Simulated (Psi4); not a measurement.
# A workflow on HNO2 (nitrous acid), part 2 of 2

Psi4 1.11. The steps go on from the part before.

## (3) The harmonic vibrations at CAM-B3LYP/3-21G (density fitting) (run 2)

Contents of input.inp:

```
memory 1600 mb

molecule {
  0 1
  O      0.81048464     0.08775699     2.80812546
  N      0.65041350    -0.86536606     0.74547995
  O     -0.72472320     0.86390342    -0.99246148
  H     -0.72268229    -0.13314065    -2.59232252
  units bohr
  symmetry c1
}

set {
  reference                  rks
  t                          600.0
  rotational_symmetry_number 1
}

e, wfn = frequency('cam-b3lyp/3-21G', return_wfn=True)
```

The run is started by

```sh
$ psi4 input.inp input.out -n 1
```

input.out, cut to the lines that bear on the results:

```text
[...]
  Running in c1 symmetry.
[...]
  Nuclear repulsion =   67.415935419110923
[...]
  Multiplicity = 1
[...]
  Nalpha       = 12
  Nbeta        = 12
[...]
    Number of basis functions: 29
[...]
   @DF-RKS iter   1:  -204.34467188667765   -5.44372e-01   1.83358e-02 DIIS/ADIIS
[...]
   @DF-RKS iter  12:  -204.45411659012123   -1.70530e-13   9.79447e-10 DIIS
[...]
    Orbital Energies [Eh]
    ---------------------
    Doubly Occupied:
       1A    -19.198920     2A    -19.162274     3A    -14.511217
       4A     -1.309140     5A     -1.114396     6A     -0.744534
       7A     -0.612194     8A     -0.557298     9A     -0.544963
      10A     -0.464166    11A     -0.385806    12A     -0.332238
[...]
  @DF-RKS Final Energy:  -204.45411659012123
   => Energetics <=
    Nuclear Repulsion Energy =             67.4050630040932504
    One-Electron Energy =                -413.6032999712586502
    Two-Electron Energy =                 159.5758386412300638
    DFT Exchange-Correlation Energy =     -17.8317182641859233
    Empirical Dispersion Energy =           0.0000000000000000
    VV10 Nonlocal Energy =                  0.0000000000000000
    Total Energy =                       -204.4541165901212310
[...]
  -Total Gradient:
     Atom            X                  Y                   Z
    ------   -----------------  -----------------  -----------------
       1        0.000008531937    -0.000003692656    -0.000019745472
       2       -0.000075846518     0.000180717118     0.000088389058
       3        0.000093034557     0.000765348417     0.001587426804
       4       -0.000052331161    -0.000901266769    -0.001677637907
[...]
  ==> Harmonic Vibrational Analysis <==
[...]
  Freq [cm^-1]                 546.5975            596.7009            892.6778
[...]
  IR activ [km/mol]            122.5499            27.7533             132.6770
[...]
  Freq [cm^-1]                1253.1950           1543.4526           3492.5612
[...]
  IR activ [km/mol]            191.7199            54.4084             26.4604
[...]
  Total E_0, Enthalpy at 0 [K]                                                         -204.43515448 [Eh]
[...]
  Total H, Enthalpy at  600.00 [K]                                                     -204.42475912 [Eh]
[...]
  Total G, Gibbs energy at  600.00 [K]                                                 -204.49022590 [Eh]
[...]
```

On the terminal:

```text
Warning: used thermodynamics relations inappropriate for low-frequency modes: ['546.5975' '596.7009']
```

Wall time 31 s (1 thread of INTEL XEON PLATINUM 8581C at 2.30GHz (Emerald Rapids), shared host); peak memory 0.28 GiB.

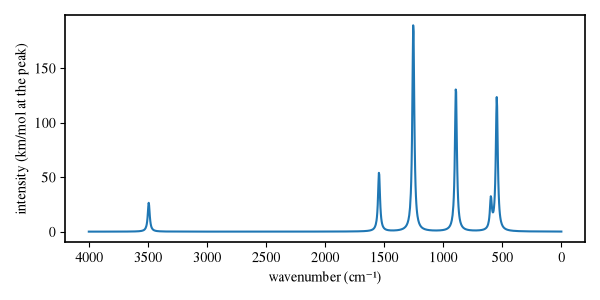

Harmonic infrared spectrum, unscaled, lines broadened by 10 cm⁻¹.

## (4) The energy at CCSD(T)/cc-pVTZ (run 3)

Contents of hno2.dat:

```
memory 1600 mb

molecule molecule1 {
  O      0.428890     0.046439     1.485996
  N      0.344184    -0.457932     0.394491
  O     -0.383507     0.457158    -0.525188
  H     -0.382427    -0.070455    -1.371798
  symmetry c1
}

set scf_type pk
set freeze_core true

E, wfn = energy('ccsd(t)/cc-pVTZ', return_wfn=True)
```

The run is started by

```sh
$ psi4 -i hno2.dat -o hno2.out -n 1
```

hno2.out, cut to the lines that bear on the results:

```text
[...]
  Running in c1 symmetry.
[...]
  Nuclear repulsion =   67.415935346819083
[...]
  Multiplicity = 1
[...]
  Nalpha       = 12
  Nbeta        = 12
[...]
    Number of basis functions: 104
[...]
   @RHF iter   1:  -204.59489102537862   -9.45096e-01   5.03861e-03 ADIIS/DIIS
[...]
   @RHF iter  13:  -204.70418968642565   -2.99565e-11   8.53936e-09 DIIS
[...]
    Orbital Energies [Eh]
    ---------------------
    Doubly Occupied:
       1A    -20.671553     2A    -20.634409     3A    -15.806003
       4A     -1.573052     5A     -1.373827     6A     -0.949497
       7A     -0.759222     8A     -0.715731     9A     -0.660767
      10A     -0.617713    11A     -0.521490    12A     -0.462408
[...]
  @RHF Final Energy:  -204.70418968642565
   => Energetics <=
    Nuclear Repulsion Energy =             67.4159353468190830
    One-Electron Energy =                -414.7489102304572270
    Two-Electron Energy =                 142.6287851972124940
    Total Energy =                       -204.7041896864256501
[...]
 Multipole Moments:
 ------------------------------------------------------------------------------------
     Multipole            Electronic (a.u.)      Nuclear  (a.u.)        Total (a.u.)
 ------------------------------------------------------------------------------------
 L = 1.  Multiply by 2.5417464519 to convert [e a0] to [Debye]
 Dipole X            :          0.4607587           -0.4629543           -0.0021956
 Dipole Y            :         -0.3760171           -0.0938693           -0.4698864
 Dipole Z            :          0.9100779           -1.6744668           -0.7643889
 Magnitude           :                                                    0.8972672
[...]
      * MP2 total energy                      = -205.399302390803030
[...]
      * CCSD total energy                     = -205.394527664203196
[...]
      * CCSD(T) total energy                  = -205.429617330355455
[...]
```

Wall time 34 s (1 thread of INTEL XEON PLATINUM 8581C at 2.30GHz (Emerald Rapids), shared host); peak memory 1.3 GiB.

## (5) Outcome

What follows sums up all 2 parts.

| quantity | value |
| --- | --- |
| run 1, CAM-B3LYP/3-21G: total energy at the end | -204.45412 Eh |
| run 1, CAM-B3LYP/3-21G: dipole moment | 2.25 D |
| run 1, CAM-B3LYP/3-21G: HOMO energy | -9.04 eV |
| run 1, CAM-B3LYP/3-21G: LUMO energy | -0.83 eV |
| run 1, CAM-B3LYP/3-21G: HOMO–LUMO gap | 8.21 eV |
| run 2, CAM-B3LYP/3-21G: lowest harmonic wavenumber | 547 cm⁻¹ |
| run 2, CAM-B3LYP/3-21G: highest harmonic wavenumber | 3493 cm⁻¹ |
| run 2, CAM-B3LYP/3-21G: zero-point energy | 49.8 kJ/mol |
| run 2, CAM-B3LYP/3-21G: ideal-gas entropy at 600 K (symmetry number 1 as used) | 68.5 cal/(mol K) |
| run 3, CCSD(T)/cc-pVTZ: total energy | -205.42962 Eh |
| run 3, CCSD(T)/cc-pVTZ: HOMO energy (Hartree–Fock orbitals) | -12.58 eV |
| run 3, CCSD(T)/cc-pVTZ: LUMO energy (Hartree–Fock orbitals) | 2.10 eV |
| run 3, CCSD(T)/cc-pVTZ: HOMO–LUMO gap (Hartree–Fock orbitals) | 14.68 eV |
| run 3, CCSD(T)/cc-pVTZ: correlation energy (3 core orbitals frozen) | -725.4 mEh |
| run 3, CCSD(T)/cc-pVTZ: (T) correction | -35.09 mEh |
| run 3, CCSD(T)/cc-pVTZ: T1 diagnostic | 0.023 |

**Reading.** The optimisation (run 1, CAM-B3LYP/3-21G) took 8 steps and changed the energy by -0.197 eV. All 6 modes (run 2, CAM-B3LYP/3-21G) are real, so the shape is a minimum at this level. The T1 diagnostic (run 3, CCSD(T)/cc-pVTZ) of 0.023 is above the customary mark for such species, so a single reference may not serve. The triples (run 3, CCSD(T)/cc-pVTZ) make up 4.8 % of the correlation energy.
